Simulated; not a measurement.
## Molecular dynamics, with input and output: C2H10N2Si (part 1 of 3)

- system: C2H10N2Si
- method: RKS BHLYP/cc-pVDZ

It belongs to a series of runs on one base structure; here: dynamics from the highest image of the converged band. Figures and captions count atoms from 1; the log counts them from 0 in places.

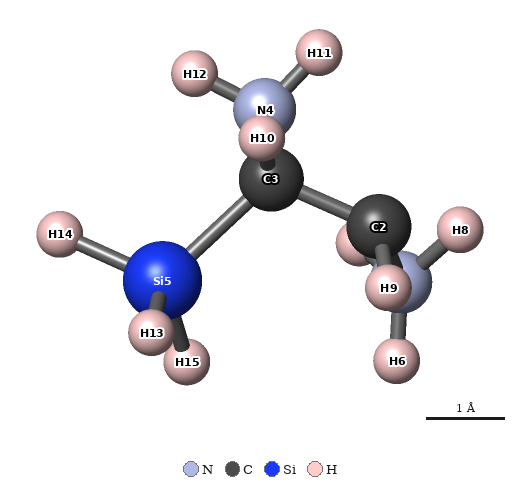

The input geometry (ball-and-stick view, seen at a tilt; atoms are numbered from 1 in the order of the input). Bond lengths as drawn: C–C 1.51 Å, C–H 1.09 to 1.10 Å, C–N 1.47 to 1.61 Å, C–Si 1.91 Å, H–N 1.01 to 1.13 Å and H–Si 1.49 Å.

### Input
```yaml
crystal:
  periodic: [false, false, false]
  atoms:
    - { symbol: "N", position_ang: [-1.168376, 0.026195, 1.466996] }
    - { symbol: C, position_ang: [0.391957, -0.29696, 1.250012] }
    - { symbol: C, position_ang: [0.662903, -0.420439, -0.229765] }
    - { symbol: "N", position_ang: [-0.251437, -1.42706, -0.78123] }
    - { symbol: Si, position_ang: [0.445436, 1.228818, -1.174174] }
    - { symbol: H, position_ang: [-1.459726, 0.966932, 1.70003] }
    - { symbol: H, position_ang: [-1.669188, -0.390837, 0.691785] }
    - { symbol: H, position_ang: [-0.63163, -0.759039, 2.074761] }
    - { symbol: H, position_ang: [0.926647, 0.525211, 1.730236] }
    - { symbol: H, position_ang: [1.725624, -0.699456, -0.324191] }
    - { symbol: H, position_ang: [-0.066291, -2.313502, -0.321432] }
    - { symbol: H, position_ang: [-0.08809, -1.571136, -1.769577] }
    - { symbol: H, position_ang: [1.593893, 2.126062, -0.87143] }
    - { symbol: H, position_ang: [0.377406, 1.03789, -2.652642] }
    - { symbol: H, position_ang: [-0.810627, 1.916618, -0.760079] }
basis:
  gaussian: { orbitals: cc-pVDZ }
hamiltonian:
  xc: { name: BHLYP }
md:
  timestep: 0.5
  n_steps: 200
  ensemble: nve
  temperature: 300.0
  initial_velocities: maxwell_boltzmann
  seed: 8360
```

Machine: 2 threads of INTEL XEON PLATINUM @ 2.10GHz (Emerald Rapids), 24 GiB of memory available, shared host.

Run as:
```bash
dft run input.yaml --threads 2 --pin off --max-ram 3072MiB --backend cpu --events-out ev --progress --plain --runs-dir out
```

### Output
```
Engine: dft, x86_64-unknown-linux-gnu
Functional definition: BHLYP
  parameter a = 0.5
  exchange = (1 - a)*b88_x + a*exact_x
  correlation = lyp_c
1357 factors; integrals over basis functions are off by at most 4.0e-4 eV
mean field evaluation 1: about -13081.8398 eV, gradient 4.9e1 eV
mean field evaluation 2: about -13082.2688 eV, gradient 4.8e1 eV
mean field evaluation 4: about -13087.2865 eV, gradient 1.2e0 eV
mean field evaluation 8: about -13087.3983 eV, gradient 5.2e-2 eV
mean field evaluation 16: about -13087.3983 eV, gradient 3.2e-5 eV
mean field -13087.39833116 eV, -480.9530177130 hartree, gradient 3.2e-5 eV, S^2 0.000000; 0 other end points of the search recorded, 0 dependent functions left out
the calculation of the forces begins
reference -13087.39852572 eV, -480.9530248628 hartree; 25, 25 occupied and 99, 99 virtual orbitals, 1357 factors
md step     0: t =     0.00 fs  T =   300.0 K  F+E_penalty+E_count = -13087.39833116 eV  E_kin = 0.504114 eV  conserved = -13086.89421717 eV  (27 SCF iters)
these checks for a lower state are left out or cut short: starts, cluster_reference, orbital_swaps, neighbouring_geometries, increment
1357 factors; integrals over basis functions are off by at most 3.7e-4 eV
mean field -13087.38508654 eV, -480.9525309822 hartree, gradient 1.4e-5 eV, S^2 0.000000; 0 other end points of the search recorded, 0 dependent functions left out
the calculation of the forces begins
reference -13087.38528103 eV, -480.9525381294 hartree; 25, 25 occupied and 99, 99 virtual orbitals, 1357 factors
md step     1: t =     0.50 fs  T =   292.2 K  F+E_penalty+E_count = -13087.38508654 eV  E_kin = 0.490976 eV  conserved = -13086.89411062 eV  (32 SCF iters)
[... from here on the SCF iterations and repeated set-up lines of each step are left out, up to the last step ...]
md step     2: t =     1.00 fs  T =   270.3 K  F+E_penalty+E_count = -13087.34788834 eV  E_kin = 0.454251 eV  conserved = -13086.89363692 eV  (32 SCF iters)
md step     3: t =     1.50 fs  T =   239.0 K  F+E_penalty+E_count = -13087.29450275 eV  E_kin = 0.401581 eV  conserved = -13086.89292130 eV  (32 SCF iters)
md step     4: t =     2.00 fs  T =   204.8 K  F+E_penalty+E_count = -13087.23636737 eV  E_kin = 0.344186 eV  conserved = -13086.89218171 eV  (32 SCF iters)
md step     5: t =     2.50 fs  T =   174.7 K  F+E_penalty+E_count = -13087.18520494 eV  E_kin = 0.293566 eV  conserved = -13086.89163895 eV  (32 SCF iters)
md step     6: t =     3.00 fs  T =   153.7 K  F+E_penalty+E_count = -13087.14961643 eV  E_kin = 0.258191 eV  conserved = -13086.89142507 eV  (32 SCF iters)
md step     7: t =     3.50 fs  T =   143.7 K  F+E_penalty+E_count = -13087.13305026 eV  E_kin = 0.241513 eV  conserved = -13086.89153690 eV  (33 SCF iters)
md step     8: t =     4.00 fs  T =   144.0 K  F+E_penalty+E_count = -13087.13384709 eV  E_kin = 0.241991 eV  conserved = -13086.89185622 eV  (32 SCF iters)
md step     9: t =     4.50 fs  T =   151.7 K  F+E_penalty+E_count = -13087.14706141 eV  E_kin = 0.254848 eV  conserved = -13086.89221293 eV  (32 SCF iters)
md step    10: t =     5.00 fs  T =   163.4 K  F+E_penalty+E_count = -13087.16709275 eV  E_kin = 0.274638 eV  conserved = -13086.89245496 eV  (32 SCF iters)
md step    11: t =     5.50 fs  T =   177.1 K  F+E_penalty+E_count = -13087.19005081 eV  E_kin = 0.297554 eV  conserved = -13086.89249677 eV  (32 SCF iters)
md step    12: t =     6.00 fs  T =   192.1 K  F+E_penalty+E_count = -13087.21510111 eV  E_kin = 0.322767 eV  conserved = -13086.89233443 eV  (33 SCF iters)
md step    13: t =     6.50 fs  T =   209.8 K  F+E_penalty+E_count = -13087.24456472 eV  E_kin = 0.352539 eV  conserved = -13086.89202531 eV  (32 SCF iters)
md step    14: t =     7.00 fs  T =   232.9 K  F+E_penalty+E_count = -13087.28308664 eV  E_kin = 0.391439 eV  conserved = -13086.89164744 eV  (32 SCF iters)
md step    15: t =     7.50 fs  T =   265.0 K  F+E_penalty+E_count = -13087.33652074 eV  E_kin = 0.445264 eV  conserved = -13086.89125704 eV  (32 SCF iters)
md step    16: t =     8.00 fs  T =   309.6 K  F+E_penalty+E_count = -13087.41116094 eV  E_kin = 0.520286 eV  conserved = -13086.89087515 eV  (29 SCF iters)
md step    17: t =     8.50 fs  T =   370.8 K  F+E_penalty+E_count = -13087.51353660 eV  E_kin = 0.623030 eV  conserved = -13086.89050703 eV  (31 SCF iters)
md step    18: t =     9.00 fs  T =   452.5 K  F+E_penalty+E_count = -13087.65047875 eV  E_kin = 0.760302 eV  conserved = -13086.89017663 eV  (31 SCF iters)
md step    19: t =     9.50 fs  T =   558.8 K  F+E_penalty+E_count = -13087.82889532 eV  E_kin = 0.938950 eV  conserved = -13086.88994562 eV  (31 SCF iters)
md step    20: t =    10.00 fs  T =   693.3 K  F+E_penalty+E_count = -13088.05486382 eV  E_kin = 1.164960 eV  conserved = -13086.88990336 eV  (31 SCF iters)
md step    21: t =    10.50 fs  T =   858.0 K  F+E_penalty+E_count = -13088.33199726 eV  E_kin = 1.441813 eV  conserved = -13086.89018389 eV  (31 SCF iters)
md step    22: t =    11.00 fs  T =  1052.0 K  F+E_penalty+E_count = -13088.65883384 eV  E_kin = 1.767774 eV  conserved = -13086.89105978 eV  (31 SCF iters)
md step    23: t =    11.50 fs  T =  1268.5 K  F+E_penalty+E_count = -13089.02447411 eV  E_kin = 2.131531 eV  conserved = -13086.89294306 eV  (31 SCF iters)
md step    24: t =    12.00 fs  T =  1492.1 K  F+E_penalty+E_count = -13089.40332044 eV  E_kin = 2.507332 eV  conserved = -13086.89598812 eV  (30 SCF iters)
md step    25: t =    12.50 fs  T =  1698.9 K  F+E_penalty+E_count = -13089.75434574 eV  E_kin = 2.854801 eV  conserved = -13086.89954452 eV  (30 SCF iters)
md step    26: t =    13.00 fs  T =  1861.7 K  F+E_penalty+E_count = -13090.03077257 eV  E_kin = 3.128419 eV  conserved = -13086.90235404 eV  (31 SCF iters)
md step    27: t =    13.50 fs  T =  1959.7 K  F+E_penalty+E_count = -13090.19661668 eV  E_kin = 3.293121 eV  conserved = -13086.90349557 eV  (31 SCF iters)
md step    28: t =    14.00 fs  T =  1984.9 K  F+E_penalty+E_count = -13090.23832101 eV  E_kin = 3.335366 eV  conserved = -13086.90295550 eV  (31 SCF iters)
md step    29: t =    14.50 fs  T =  1942.0 K  F+E_penalty+E_count = -13090.16469915 eV  E_kin = 3.263358 eV  conserved = -13086.90134161 eV  (31 SCF iters)
md step    30: t =    15.00 fs  T =  1844.5 K  F+E_penalty+E_count = -13089.99881697 eV  E_kin = 3.099484 eV  conserved = -13086.89933290 eV  (30 SCF iters)
md step    31: t =    15.50 fs  T =  1708.8 K  F+E_penalty+E_count = -13089.76887471 eV  E_kin = 2.871489 eV  conserved = -13086.89738524 eV  (31 SCF iters)
md step    32: t =    16.00 fs  T =  1551.0 K  F+E_penalty+E_count = -13089.50204792 eV  E_kin = 2.606343 eV  conserved = -13086.89570534 eV  (31 SCF iters)
md step    33: t =    16.50 fs  T =  1385.0 K  F+E_penalty+E_count = -13089.22168391 eV  E_kin = 2.327342 eV  conserved = -13086.89434207 eV  (31 SCF iters)
md step    34: t =    17.00 fs  T =  1222.0 K  F+E_penalty+E_count = -13088.94666417 eV  E_kin = 2.053383 eV  conserved = -13086.89328081 eV  (30 SCF iters)
md step    35: t =    17.50 fs  T =  1070.7 K  F+E_penalty+E_count = -13088.69162777 eV  E_kin = 1.799127 eV  conserved = -13086.89250065 eV  (28 SCF iters)
md step    36: t =    18.00 fs  T =   937.5 K  F+E_penalty+E_count = -13088.46726772 eV  E_kin = 1.575278 eV  conserved = -13086.89198969 eV  (31 SCF iters)
md step    37: t =    18.50 fs  T =   826.5 K  F+E_penalty+E_count = -13088.28049498 eV  E_kin = 1.388763 eV  conserved = -13086.89173205 eV  (31 SCF iters)
md step    38: t =    19.00 fs  T =   739.7 K  F+E_penalty+E_count = -13088.13463079 eV  E_kin = 1.242935 eV  conserved = -13086.89169620 eV  (31 SCF iters)
md step    39: t =    19.50 fs  T =   677.2 K  F+E_penalty+E_count = -13088.02982995 eV  E_kin = 1.138001 eV  conserved = -13086.89182911 eV  (31 SCF iters)
md step    40: t =    20.00 fs  T =   637.8 K  F+E_penalty+E_count = -13087.96383860 eV  E_kin = 1.071784 eV  conserved = -13086.89205440 eV  (30 SCF iters)
md step    41: t =    20.50 fs  T =   619.4 K  F+E_penalty+E_count = -13087.93313160 eV  E_kin = 1.040859 eV  conserved = -13086.89227251 eV  (31 SCF iters)
md step    42: t =    21.00 fs  T =   620.1 K  F+E_penalty+E_count = -13087.93442795 eV  E_kin = 1.042053 eV  conserved = -13086.89237491 eV  (30 SCF iters)
md step    43: t =    21.50 fs  T =   639.2 K  F+E_penalty+E_count = -13087.96636211 eV  E_kin = 1.074080 eV  conserved = -13086.89228192 eV  (31 SCF iters)
md step    44: t =    22.00 fs  T =   677.7 K  F+E_penalty+E_count = -13088.03071868 eV  E_kin = 1.138714 eV  conserved = -13086.89200438 eV  (31 SCF iters)
md step    45: t =    22.50 fs  T =   738.3 K  F+E_penalty+E_count = -13088.13232419 eV  E_kin = 1.240611 eV  conserved = -13086.89171314 eV  (31 SCF iters)
md step    46: t =    23.00 fs  T =   824.1 K  F+E_penalty+E_count = -13088.27658371 eV  E_kin = 1.384766 eV  conserved = -13086.89181819 eV  (30 SCF iters)
md step    47: t =    23.50 fs  T =   934.7 K  F+E_penalty+E_count = -13088.46361706 eV  E_kin = 1.570573 eV  conserved = -13086.89304449 eV  (31 SCF iters)
md step    48: t =    24.00 fs  T =  1060.4 K  F+E_penalty+E_count = -13088.67825689 eV  E_kin = 1.781884 eV  conserved = -13086.89637275 eV  (30 SCF iters)
md step    49: t =    24.50 fs  T =  1175.6 K  F+E_penalty+E_count = -13088.87772493 eV  E_kin = 1.975387 eV  conserved = -13086.90233756 eV  (31 SCF iters)
md step    50: t =    25.00 fs  T =  1238.0 K  F+E_penalty+E_count = -13088.98895221 eV  E_kin = 2.080310 eV  conserved = -13086.90864214 eV  (31 SCF iters)
md step    51: t =    25.50 fs  T =  1215.4 K  F+E_penalty+E_count = -13088.94930127 eV  E_kin = 2.042284 eV  conserved = -13086.90701772 eV  (31 SCF iters)
md step    52: t =    26.00 fs  T =  1148.7 K  F+E_penalty+E_count = -13088.82036790 eV  E_kin = 1.930214 eV  conserved = -13086.89015347 eV  (31 SCF iters)
md step    53: t =    26.50 fs  T =  1176.8 K  F+E_penalty+E_count = -13088.85337064 eV  E_kin = 1.977468 eV  conserved = -13086.87590262 eV  (31 SCF iters)
md step    54: t =    27.00 fs  T =  1392.1 K  F+E_penalty+E_count = -13089.23019128 eV  E_kin = 2.339176 eV  conserved = -13086.89101489 eV  (26 SCF iters)
md step    55: t =    27.50 fs  T =  1686.3 K  F+E_penalty+E_count = -13089.74884671 eV  E_kin = 2.833555 eV  conserved = -13086.91529122 eV  (30 SCF iters)
md step    56: t =    28.00 fs  T =  1872.9 K  F+E_penalty+E_count = -13090.06850430 eV  E_kin = 3.147261 eV  conserved = -13086.92124293 eV  (29 SCF iters)
md step    57: t =    28.50 fs  T =  1878.8 K  F+E_penalty+E_count = -13090.07046711 eV  E_kin = 3.157085 eV  conserved = -13086.91338176 eV  (30 SCF iters)
md step    58: t =    29.00 fs  T =  1744.4 K  F+E_penalty+E_count = -13089.83492694 eV  E_kin = 2.931208 eV  conserved = -13086.90371873 eV  (30 SCF iters)
md step    59: t =    29.50 fs  T =  1539.7 K  F+E_penalty+E_count = -13089.48442652 eV  E_kin = 2.587309 eV  conserved = -13086.89711757 eV  (30 SCF iters)
md step    60: t =    30.00 fs  T =  1317.5 K  F+E_penalty+E_count = -13089.10761333 eV  E_kin = 2.213935 eV  conserved = -13086.89367849 eV  (31 SCF iters)
md step    61: t =    30.50 fs  T =  1106.5 K  F+E_penalty+E_count = -13088.75152003 eV  E_kin = 1.859278 eV  conserved = -13086.89224207 eV  (31 SCF iters)
md step    62: t =    31.00 fs  T =   918.8 K  F+E_penalty+E_count = -13088.43569953 eV  E_kin = 1.543990 eV  conserved = -13086.89170993 eV  (31 SCF iters)
md step    63: t =    31.50 fs  T =   759.3 K  F+E_penalty+E_count = -13088.16734334 eV  E_kin = 1.275996 eV  conserved = -13086.89134758 eV  (31 SCF iters)
md step    64: t =    32.00 fs  T =   631.3 K  F+E_penalty+E_count = -13087.95169187 eV  E_kin = 1.060864 eV  conserved = -13086.89082747 eV  (31 SCF iters)
md step    65: t =    32.50 fs  T =   539.4 K  F+E_penalty+E_count = -13087.79659939 eV  E_kin = 0.906410 eV  conserved = -13086.89018951 eV  (31 SCF iters)
md step    66: t =    33.00 fs  T =   489.2 K  F+E_penalty+E_count = -13087.71169712 eV  E_kin = 0.821985 eV  conserved = -13086.88971217 eV  (31 SCF iters)
md step    67: t =    33.50 fs  T =   484.6 K  F+E_penalty+E_count = -13087.70408153 eV  E_kin = 0.814384 eV  conserved = -13086.88969768 eV  (31 SCF iters)
md step    68: t =    34.00 fs  T =   525.8 K  F+E_penalty+E_count = -13087.77376339 eV  E_kin = 0.883513 eV  conserved = -13086.89025084 eV  (31 SCF iters)
md step    69: t =    34.50 fs  T =   607.5 K  F+E_penalty+E_count = -13087.91207794 eV  E_kin = 1.020876 eV  conserved = -13086.89120159 eV  (31 SCF iters)
md step    70: t =    35.00 fs  T =   721.3 K  F+E_penalty+E_count = -13088.10420238 eV  E_kin = 1.211993 eV  conserved = -13086.89220899 eV  (31 SCF iters)
md step    71: t =    35.50 fs  T =   857.7 K  F+E_penalty+E_count = -13088.33426919 eV  E_kin = 1.441311 eV  conserved = -13086.89295830 eV  (27 SCF iters)
md step    72: t =    36.00 fs  T =  1009.8 K  F+E_penalty+E_count = -13088.59022736 eV  E_kin = 1.696914 eV  conserved = -13086.89331306 eV  (31 SCF iters)
md step    73: t =    36.50 fs  T =  1174.0 K  F+E_penalty+E_count = -13088.86610397 eV  E_kin = 1.972698 eV  conserved = -13086.89340596 eV  (31 SCF iters)
md step    74: t =    37.00 fs  T =  1348.8 K  F+E_penalty+E_count = -13089.16029202 eV  E_kin = 2.266575 eV  conserved = -13086.89371703 eV  (30 SCF iters)
md step    75: t =    37.50 fs  T =  1531.5 K  F+E_penalty+E_count = -13089.46872447 eV  E_kin = 2.573491 eV  conserved = -13086.89523330 eV  (31 SCF iters)
md step    76: t =    38.00 fs  T =  1708.7 K  F+E_penalty+E_count = -13089.77093863 eV  E_kin = 2.871241 eV  conserved = -13086.89969777 eV  (31 SCF iters)
md step    77: t =    38.50 fs  T =  1843.2 K  F+E_penalty+E_count = -13090.00668384 eV  E_kin = 3.097198 eV  conserved = -13086.90948592 eV  (31 SCF iters)
md step    78: t =    39.00 fs  T =  1859.1 K  F+E_penalty+E_count = -13090.04887968 eV  E_kin = 3.123969 eV  conserved = -13086.92491076 eV  (31 SCF iters)
md step    79: t =    39.50 fs  T =  1657.8 K  F+E_penalty+E_count = -13089.72027997 eV  E_kin = 2.785799 eV  conserved = -13086.93448052 eV  (31 SCF iters)
md step    80: t =    40.00 fs  T =  1236.3 K  F+E_penalty+E_count = -13088.98612850 eV  E_kin = 2.077464 eV  conserved = -13086.90866411 eV  (31 SCF iters)
md step    81: t =    40.50 fs  T =   869.3 K  F+E_penalty+E_count = -13088.31775438 eV  E_kin = 1.460770 eV  conserved = -13086.85698467 eV  (31 SCF iters)
md step    82: t =    41.00 fs  T =   925.0 K  F+E_penalty+E_count = -13088.42365886 eV  E_kin = 1.554323 eV  conserved = -13086.86933620 eV  (31 SCF iters)
md step    83: t =    41.50 fs  T =  1321.3 K  F+E_penalty+E_count = -13089.14257104 eV  E_kin = 2.220316 eV  conserved = -13086.92225533 eV  (31 SCF iters)
md step    84: t =    42.00 fs  T =  1653.8 K  F+E_penalty+E_count = -13089.71463759 eV  E_kin = 2.779095 eV  conserved = -13086.93554309 eV  (30 SCF iters)
md step    85: t =    42.50 fs  T =  1732.0 K  F+E_penalty+E_count = -13089.83144847 eV  E_kin = 2.910436 eV  conserved = -13086.92101268 eV  (30 SCF iters)
md step    86: t =    43.00 fs  T =  1612.5 K  F+E_penalty+E_count = -13089.61503737 eV  E_kin = 2.709612 eV  conserved = -13086.90542582 eV  (30 SCF iters)
md step    87: t =    43.50 fs  T =  1404.7 K  F+E_penalty+E_count = -13089.25648821 eV  E_kin = 2.360397 eV  conserved = -13086.89609071 eV  (29 SCF iters)
md step    88: t =    44.00 fs  T =  1183.5 K  F+E_penalty+E_count = -13088.88058862 eV  E_kin = 1.988711 eV  conserved = -13086.89187747 eV  (30 SCF iters)
md step    89: t =    44.50 fs  T =   984.6 K  F+E_penalty+E_count = -13088.54523757 eV  E_kin = 1.654577 eV  conserved = -13086.89066083 eV  (28 SCF iters)
md step    90: t =    45.00 fs  T =   818.8 K  F+E_penalty+E_count = -13088.26678811 eV  E_kin = 1.375957 eV  conserved = -13086.89083153 eV  (31 SCF iters)
md step    91: t =    45.50 fs  T =   684.7 K  F+E_penalty+E_count = -13088.04194624 eV  E_kin = 1.150620 eV  conserved = -13086.89132663 eV  (31 SCF iters)
md step    92: t =    46.00 fs  T =   578.0 K  F+E_penalty+E_count = -13087.86287807 eV  E_kin = 0.971283 eV  conserved = -13086.89159496 eV  (31 SCF iters)
md step    93: t =    46.50 fs  T =   496.2 K  F+E_penalty+E_count = -13087.72527297 eV  E_kin = 0.833759 eV  conserved = -13086.89151358 eV  (31 SCF iters)
md step    94: t =    47.00 fs  T =   439.8 K  F+E_penalty+E_count = -13087.63022526 eV  E_kin = 0.739009 eV  conserved = -13086.89121622 eV  (31 SCF iters)
md step    95: t =    47.50 fs  T =   411.4 K  F+E_penalty+E_count = -13087.58225745 eV  E_kin = 0.691343 eV  conserved = -13086.89091450 eV  (31 SCF iters)
md step    96: t =    48.00 fs  T =   413.8 K  F+E_penalty+E_count = -13087.58608251 eV  E_kin = 0.695303 eV  conserved = -13086.89077914 eV  (31 SCF iters)
md step    97: t =    48.50 fs  T =   448.2 K  F+E_penalty+E_count = -13087.64394381 eV  E_kin = 0.753063 eV  conserved = -13086.89088071 eV  (31 SCF iters)
md step    98: t =    49.00 fs  T =   513.8 K  F+E_penalty+E_count = -13087.75447504 eV  E_kin = 0.863296 eV  conserved = -13086.89117924 eV  (31 SCF iters)
md step    99: t =    49.50 fs  T =   608.0 K  F+E_penalty+E_count = -13087.91324736 eV  E_kin = 1.021686 eV  conserved = -13086.89156164 eV  (31 SCF iters)
md step   100: t =    50.00 fs  T =   727.5 K  F+E_penalty+E_count = -13088.11445081 eV  E_kin = 1.222541 eV  conserved = -13086.89190964 eV  (31 SCF iters)
md step   101: t =    50.50 fs  T =   869.2 K  F+E_penalty+E_count = -13088.35269416 eV  E_kin = 1.460527 eV  conserved = -13086.89216667 eV  (31 SCF iters)
md step   102: t =    51.00 fs  T =  1030.5 K  F+E_penalty+E_count = -13088.62393686 eV  E_kin = 1.731560 eV  conserved = -13086.89237689 eV  (31 SCF iters)
md step   103: t =    51.50 fs  T =  1209.4 K  F+E_penalty+E_count = -13088.92498555 eV  E_kin = 2.032284 eV  conserved = -13086.89270139 eV  (30 SCF iters)
md step   104: t =    52.00 fs  T =  1403.2 K  F+E_penalty+E_count = -13089.25130371 eV  E_kin = 2.357834 eV  conserved = -13086.89346926 eV  (31 SCF iters)
```

Cost: the BHLYP/cc-pVDZ dynamics run behind this (15 atoms in its input) took 10 min of wall time on 2 threads of Intel Xeon Platinum 8581C (Emerald Rapids). The machine was shared, and the program was a development build.
